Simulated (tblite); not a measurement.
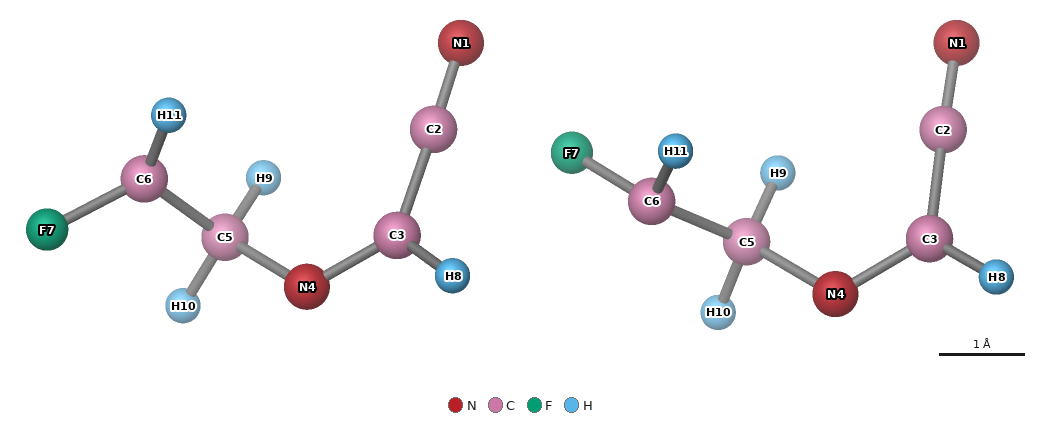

Two geometries of C$_{4}$H$_{4}$FN$_{2}$ (multiplicity 2), drawn at one scale. One is the start of a relaxation, the other its converged end. The picture is a ball-and-stick view, seen at a tilt.

Method: GFN2-xTB geometry optimisation, gas phase in tblite 0.8.0. 

Q: Which one is relaxed?

A: The left one is the relaxed one. The atom that moves furthest after the best rigid fit is F7 (1.28 Å). By element the largest moves are F 1.28 Å, H 0.59 Å, C 0.38 Å, N 0.37 Å. Some distances before and after: C6–F7 1.374 → 1.333 Å, C5–H10 1.127 → 1.091 Å, C3–N4 1.305 → 1.269 Å, C2–C3 1.447 → 1.419 Å. Among the angles between lasting bonds that change: C5–C6–F7 108.5° → 118.9°, C5–C6–H11 115.8° → 123.3°, C2–C3–N4 119.7° → 126.8°. After 104 geometry steps the energy has fallen by 39.0 kJ/mol.

Time and hardware: the GFN2-xTB geometry optimisation behind this (11 atoms in its input) took 0.48 s of wall time on one thread of Arm Neoverse V1, with a peak memory of 0.16 GiB. The host was shared with other jobs, which can slow a run.
